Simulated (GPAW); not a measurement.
**Co K ELNES/XANES of TlCo2Se2 (I4/mmm) from DFT**

What does one-electron theory with a core hole give for the Co K edge of TlCo2Se2 (I4/mmm)?

Main program and level: GPAW 26.7.0; X-ray absorption from dipole matrix elements to empty bands, plane-wave PAW LDA, without spin-orbit coupling.

## Step 1: The starting structure

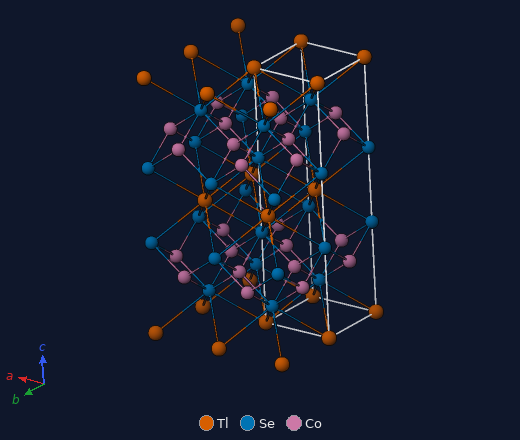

Start, viewed from a free direction; thallium orange, selenium blue, cobalt pink. 2×2×1 cells are drawn. This picture shows the conventional cell, with its axes. Some periodic images of atoms are drawn too.

## Step 2: The field without a hole

A plain self-consistent run shows whether there is a gap and which moments survive; both decide the set-up of the core-hole run.

Input file scf.py:

```python
import numpy as np
from ase import Atoms
from ase.parallel import parprint, paropen
from gpaw import GPAW, PW, FermiDirac, Mixer, MixerDif, setup_paths
from gpaw.test import gen
setup_paths.insert(0, '.')
gen('Co', name='nch1s', xcname='LDA', corehole=(1, 0, 0), write_xml=True)
from gpaw.mpi import world
world.barrier()

atoms = Atoms('TlSe2Co2',
    cell=[[-1.9157, 1.9157, 6.72005],
     [1.9157, -1.9157, 6.72005],
     [1.9157, 1.9157, -6.72005]],
    scaled_positions=[[0, 0, 0],
     [0.6463, 0.6463, 0],
     [0.3537, 0.3537, 0],
     [0.25, 0.75, 0.5],
     [0.75, 0.25, 0.5]],
    magmoms=[0.0, 0.0, 0.0, 3.0, -3.0],
    pbc=True)
atoms.calc = calc = GPAW(legacy_gpaw=True, mode=PW(430, force_complex_dtype=True), xc='LDA', setups={3: 'nch1s'},
    kpts={'size': (6, 6, 6), 'gamma': True}, occupations=FermiDirac(0.05),
    charge=0, mixer=MixerDif(0.05, 8, 50), maxiter=150,
    convergence={'density': 0.0001, 'eigenstates': 1e-6}, txt='scf.txt')
energy = atoms.get_potential_energy() + calc.get_reference_energy()
ef = calc.get_fermi_level()
out = dict(energy=energy, fermi=ef, forces=atoms.get_forces().tolist(), magmoms=atoms.get_magnetic_moments().tolist())
parprint(f'all-electron energy {energy:.4f} eV, Fermi level {ef:.4f} eV')
ev = np.array([[calc.get_eigenvalues(k, s) for k in range(len(calc.get_ibz_k_points()))] for s in range(calc.get_number_of_spins())])
out['homo'], out['lumo'], out['counts'] = ev[ev < ef].max(), ev[ev > ef].min(), sorted(set((ev < ef).sum((0, 2)).tolist()))
out['filled'] = (ev[:, 0] < ef).sum(1).tolist()
import json
with paropen('out.json', 'w') as f:
    json.dump(out, f)
```

Started as:

```sh
> OMP_NUM_THREADS=1 mpirun -n 4 gpaw python scf.py
```

Numbers of over 12 decimals in the logs are rounded to 6 here.

What it wrote:

```text
Input parameters:
  convergence: {density: 0.0001,
                eigenstates: 1e-06}
  kpts: {gamma: True,
         size: (6, 6, 6)}
  maxiter: 150
  mixer: {backend: pulay,
          beta: 0.05,
          method: difference,
          nmaxold: 8,
          weight: 50}
  mode: {ecut: 430.0,
         force_complex_dtype: True,
         name: pw}
  occupations: {fixmagmom: False,
                name: fermi-dirac,
                width: 0.05}
  setups: {3: nch1s}

Initialize ...

[... PAW data sets ...]

Reference energy: -757458.718210  # eV

Spin-polarized calculation.
Initial magnetic moment: 0.000000

[... convergence settings ...]
Symmetries present (total): 8
  [... symmetry matrices ...]

216 k-points: 6 x 6 x 6 Monkhorst-Pack grid + [1/12,1/12,1/12]
30 k-points in the irreducible part of the Brillouin zone
       k-points in crystal coordinates                weights
   0:     0.00000000    0.00000000    0.00000000          1/216
   1:     0.16666667   -0.16666667    0.00000000          4/216
   2:     0.16666667   -0.16666667    0.16666667          4/216
   3:     0.16666667    0.00000000    0.00000000          8/216
   4:     0.16666667    0.16666667   -0.16666667          2/216
   5:     0.33333333   -0.33333333    0.00000000          4/216
   6:     0.33333333   -0.33333333    0.16666667          8/216
   7:     0.33333333   -0.33333333    0.33333333          4/216
   8:     0.33333333   -0.16666667    0.00000000         16/216
   9:     0.33333333   -0.16666667    0.16666667          8/216
          ...
  29:     0.50000000    0.50000000    0.50000000          1/216

Wave functions: Plane wave expansion
  Cutoff energy: 430.000 eV
  Number of coefficients (min, max): 1966, 2019
  Pulay-stress correction: 0.000000 eV/Ang^3 (de/decut=0.000000)
  Using FFTW library
  Wavefunction extrapolation:
    Improved wavefunction reuse through dual PAW basis

Occupation numbers: Fermi-Dirac:
  width: 0.0500  # eV

Eigensolver
   Davidson(niter=2)

Densities:
  Coarse grid: 35*35*35 grid
  Fine grid: 70*70*70 grid
  Total Charge: 0.000000

Density mixing:
  Method: difference
  Backend: pulay
  Linear mixing parameter: 0.05
  old densities: 8
  Width of damping distribution: 1.1
  Damping of long wavelength oscillations: 50

[... Hamiltonian set-up ...]
Number of atoms: 5
Number of atomic orbitals: 35
Number of bands in calculation: 30
Number of valence electrons: 43
Bands to converge: occupied

... initialized

Initializing position-dependent things.

Density initialized from atomic densities
Creating initial wave functions:
  30 bands from LCAO basis set

       Se

       Se
         Co
            Co

       Tl

Atomic positions and initial magnetic moments

Positions:
   0 Tl     0.000000    0.000000    0.000000    ( 0.0000,  0.0000,  0.0000)
   1 Se    -0.000000    0.000000    8.686337    ( 0.0000,  0.0000,  0.0000)
   2 Se    -0.000000    0.000000    4.753763    ( 0.0000,  0.0000,  0.0000)
   3 Co     1.915700    0.000000    3.360025    ( 0.0000,  0.0000,  3.0000)
   4 Co     0.000000    1.915700    3.360025    ( 0.0000,  0.0000, -3.0000)

Unit cell:
           periodic     x           y           z      points  spacing
  1. axis:    yes   -1.915700    1.915700    6.720050    35     0.1053
  2. axis:    yes    1.915700   -1.915700    6.720050    35     0.1053
  3. axis:    yes    1.915700    1.915700   -6.720050    35     0.0774

  Lengths:   7.245611   7.245611   7.245611
  Angles:  149.338043 149.338043  43.913960

Effective grid spacing dv^(1/3) = 0.1320

iter:   1   -31.986849                   -0.0000
iter:   2   -31.483546   -0.58  -1.19    -0.0000
iter:   3   -30.873511   -0.64  -1.31    -0.0000
iter:   4   -30.940423   -1.70  -1.58    -0.0000
iter:   5   -30.792740   -1.95  -1.51    -0.0000
iter:   6   -30.882144   -1.33  -1.77    +0.0000
iter:   7   -30.997798   -2.08  -1.71    +0.0000
iter:   8   -30.669165   -1.80  -1.63    +0.0000
iter:   9   -30.669036   -2.67  -2.61    +0.0000
iter:  10   -30.675547c  -3.44  -2.62    +0.0000
iter:  11   -30.690425c  -2.86  -2.66    +0.0000
iter:  12   -30.698915   -2.71  -3.14    +0.0000
iter:  13   -30.700123c  -3.55  -2.82    +0.0000
iter:  14   -30.698542c  -3.66  -2.73    +0.0000
iter:  15   -30.698538c  -4.84  -3.35    +0.0000
iter:  16   -30.698578c  -5.19  -3.57    +0.0000
iter:  17   -30.698593c  -5.60  -3.66    +0.0000
iter:  18   -30.698575c  -5.70  -3.52    +0.0000
iter:  19   -30.698612c  -5.27  -3.77    +0.0000
iter:  20   -30.698567c  -5.47  -3.51    +0.0000
iter:  21   -30.698572c  -5.29  -4.01c   +0.0001
iter:  22   -30.698573c  -6.43c -4.48c   +0.0001

Converged after 22 iterations.

Dipole moment: (0.000000, -0.000000, 0.000000) |e|*Ang

Total magnetic moment: (0.000000, 0.000000, 0.000103)
Local magnetic moments:
   0 Tl ( 0.000000,  0.000000,  0.000001)
   1 Se ( 0.000000,  0.000000,  0.000001)
   2 Se ( 0.000000,  0.000000,  0.000001)
   3 Co ( 0.000000,  0.000000,  0.002984)
   4 Co ( 0.000000,  0.000000, -0.002897)

Energy contributions relative to reference atoms: (reference = -757458.718210)

Kinetic:        +35.410155
Potential:      -31.294766
External:        +0.000000
XC:             -35.231573
Entropy (-ST):   -0.065783
Local:           +0.450502
SIC:             +0.000000
--------------------------
Free energy:    -30.731465
Extrapolated:   -30.698573

Spin contamination: 0.003198 electrons
Showing only first 2 kpts
                      Up                     Down
 Kpt  Band  Eigenvalues  Occupancy  Eigenvalues  Occupancy
  0    19      6.91848    0.99994      6.91852    0.99994
  0    20      7.37619    0.64570      7.37626    0.64541
  0    21      7.80189    0.00037      7.80191    0.00037
  0    22      8.19316    0.00000      8.19318    0.00000

  1    19      6.55516    1.00000      6.55520    1.00000
  1    20      7.37602    0.64648      7.37605    0.64637
  1    21      7.52510    0.08488      7.52515    0.08480
  1    22      7.97339    0.00001      7.97342    0.00001

Fermi level: 7.40620

No gap
No difference between direct/indirect transitions

Forces in eV/Ang:
  0 Tl    0.00000    0.00000    0.00000
  1 Se    0.00000    0.00000    1.18118
  2 Se    0.00000    0.00000   -1.18118
  3 Co    0.00000    0.00000    0.00000
  4 Co    0.00000    0.00000    0.00000
Scalar-relativistic atomic LDA calculation for Co (Cobalt, Z=27)
Core hole in 1s state (1s occupation: 2.0)
600 radial gridpoints.
|------------------------------------------------|
|------------------------------------------------|
[... the atom generator's iteration count ...]

Energy contributions:
-------------------------
Kinetic:    +1407.487514
XC:           -56.894172
Potential:  -2741.124007
-------------------------
Total:      -1390.530665

state      eigenvalue         ekin         rmax
-----------------------------------------------
1s^2.0 :  -278.329246   360.404936        0.037
2s^2.0 :   -32.958468    66.437405        0.214
2p^6.0 :   -28.277481    64.905163        0.172
3s^2.0 :    -3.742611    14.568668        0.669
3p^6.0 :    -2.407833    12.764863        0.678
3d^7.0 :    -0.310948     8.018762        0.664
4s^2.0 :    -0.208457     1.257002        2.302
4p^0.0 :    -0.050964     0.555593        3.214
-----------------------------------------------
(units: Bohr and Hartree)

Generating PAW setup
Kinetic energy of the core from tauc = 1359.856883
Cutoffs:
rc(s)=1.900
rc(p)=2.000
rc(d)=1.900
rc(vbar)=1.710
rc(comp)=1.900
rc(nct)=2.000

Kinetic energy of the core states: 1348.842173
Charge: 0.0
Core electrons: 18.0
Valence electrons: 9.0
Pseudo-core charge: 1.122927
Shape function alpha=2.770
Pseudo-electron charge 5.474171
state    eigenvalue         norm
--------------------------------
4s(2) :    -0.208457     0.996153
*s    :     0.791543
4p(0) :    -0.050964     0.994237
*p    :     0.949036
3d(7) :    -0.310948     0.336991
*d    :     0.689052
--------------------------------

Diagonalizing with gridspacing h=0.050

state   all-electron     PAW
-------------------------------
4s:      -0.208457    -0.208580
4p:      -0.050964    -0.050994
3d:      -0.310948    -0.311607
*f:                    0.071191
-------------------------------
all-electron energy -757489.4168 eV, Fermi level 7.4062 eV
```

Run time: 65 s. Hardware: 4 MPI ranks of Intel Xeon Platinum 8488C (Sapphire Rapids), shared host; peak memory 0.41 GiB.

The mesh shows no gap, so the system is treated as a metal and the core electron is put at the Fermi level (neutral cell).

## Step 3: Supercell without a hole, the energy reference

The photon energy needs a difference of total energies, so the cell and mesh of the coming hole run are first run without a hole.

Changes to scf.py since step 2:

```diff
@@ -10,15 +10,20 @@
 
-atoms = Atoms('TlSe2Co2',
-    cell=[[-1.9157, 1.9157, 6.72005],
-     [1.9157, -1.9157, 6.72005],
-     [1.9157, 1.9157, -6.72005]],
+atoms = Atoms('Tl2Se4Co4',
+    cell=[[3.8314, -3.8314, 0],
+     [3.8314, 3.8314, 0],
+     [-1.9157, 1.9157, 6.72005]],
     scaled_positions=[[0, 0, 0],
-     [0.6463, 0.6463, 0],
-     [0.3537, 0.3537, 0],
-     [0.25, 0.75, 0.5],
-     [0.75, 0.25, 0.5]],
-    magmoms=[0.0, 0.0, 0.0, 3.0, -3.0],
+     [0.5, 0.5, 0],
+     [0.6463, 0, 0.2926],
+     [0.1463, 0.5, 0.2926],
+     [0.3537, 0, 0.7074],
+     [0.8537, 0.5, 0.7074],
+     [0.5, 0.25, 0.5],
+     [0, 0.75, 0.5],
+     [0, 0.25, 0.5],
+     [0.5, 0.75, 0.5]],
+    magmoms=[0.0, 0.0, 0.0, 0.0, 0.0, 0.0, 3.0, 3.0, -3.0, -3.0],
     pbc=True)
-atoms.calc = calc = GPAW(legacy_gpaw=True, mode=PW(430, force_complex_dtype=True), xc='LDA', setups={3: 'nch1s'},
-    kpts={'size': (6, 6, 6), 'gamma': True}, occupations=FermiDirac(0.05),
+atoms.calc = calc = GPAW(legacy_gpaw=True, mode=PW(430, force_complex_dtype=True), xc='LDA', setups={6: 'nch1s'},
+    kpts={'size': (3, 3, 3), 'gamma': True}, occupations=FermiDirac(0.1),
     charge=0, mixer=MixerDif(0.05, 8, 50), maxiter=150,
```

What it wrote:

```text
Input parameters:
  convergence: {density: 0.0001,
                eigenstates: 1e-06}
  kpts: {gamma: True,
         size: (3, 3, 3)}
  maxiter: 150
  mixer: {backend: pulay,
          beta: 0.05,
          method: difference,
          nmaxold: 8,
          weight: 50}
  mode: {ecut: 430.0,
         force_complex_dtype: True,
         name: pw}
  occupations: {fixmagmom: False,
                name: fermi-dirac,
                width: 0.1}
  setups: {6: nch1s}

Initialize ...

[... PAW data sets ...]

Reference energy: -1514917.436417  # eV

Spin-polarized calculation.
[...]
iter: 144   -61.393125c  -3.82  -2.74    -0.0101
[...]
iter: 149   -61.395593c  -3.90  -2.96    +0.0037
iter: 150   -61.396289c  -3.32  -2.81    -0.2669

Did not converge!

Here are some tips:

1) Make sure the geometry and spin-state is physically sound.
2) Use less aggressive density mixing.
3) Solve the eigenvalue problem more accurately at each scf-step.
4) Use a smoother distribution function for the occupation numbers.
5) Try adding more empty states.
6) Use enough k-points.
7) Don't let your structure optimization algorithm take too large steps.
8) Solve the Poisson equation more accurately.
9) Better initial guess for the wave functions.

See details here:

Errorcode: 42
```

The job ended after 4.5 min (4 MPI ranks; peak memory 0.22 GiB).

No converged result was reached; the numbers in the log don't describe the system.

The iterations didn't settle within their limit, so this step gives no result.

[end of part 1 of 3]

[Banner, clock and machine lines of the logs are left out without a mark of their own.]

[Logs are printed without paths, hosts, clocks, repeated set-up lines and the standing remarks that a program may print on its own settings, such as how far it seeks lower states.]

[Hosts, paths, dates, database ids (printed as entryN), source tags and the programs' standing remarks are cut or masked in the printed files.]

[Lists of maxima count a maximum above −3 eV only where it reaches 4 % of the highest in the window and stands out from its surroundings by 2 % of it (1.5 % where it reaches 55 %); shoulders and weaker maxima are passed over, and of the rest the first, up to two pre-edge ones and the few strongest are named.]
